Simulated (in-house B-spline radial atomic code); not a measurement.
The thorium ion Th⁶¹⁺; electrons: [Ar] 3d10 4s1. The calculation used an in-house B-spline radial code at this level: Dirac-Hartree-Fock, average of configuration, Fermi nucleus, basis-set limit. One electron is taken from each of the shells shown in turn, and the ion is relaxed; bars are coloured by l. Wanted, and plotted below: the relaxation energy, Koopmans' value −ε less the difference of self-consistent energies, as a share of −ε.

Among the shells shown the largest bar is that of 2p1/2. 2p1/2: −ε = 23.58 keV, relaxed 23.55 keV, relaxation 25.5 eV (0.11 %); 2p3/2: −ε = 20.12 keV, relaxed 20.10 keV, relaxation 20.7 eV (0.10 %); 3p1/2: −ε = 8402 eV, relaxed 8398 eV, relaxation 4.16 eV (0.050 %); 3p3/2: −ε = 7564 eV, relaxed 7561 eV, relaxation 3.11 eV (0.041 %); 3d3/2: −ε = 7056 eV, relaxed 7051 eV, relaxation 4.62 eV (0.065 %); 3d5/2: −ε = 6883 eV, relaxed 6878 eV, relaxation 4.12 eV (0.060 %); 4s: −ε = 4320 eV, relaxed 4320 eV, relaxation 0.265 eV (0.0061 %).

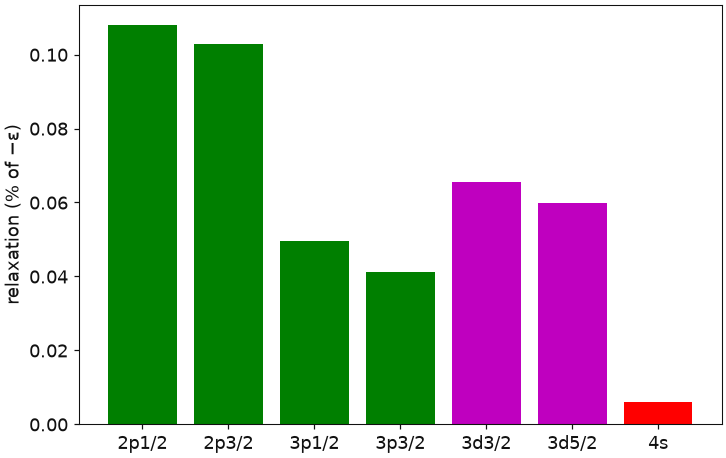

Cost: 8 timed runs behind this took 0.33 to 0.61 s of wall time each (median 0.4 s), on one thread (processor not recorded).
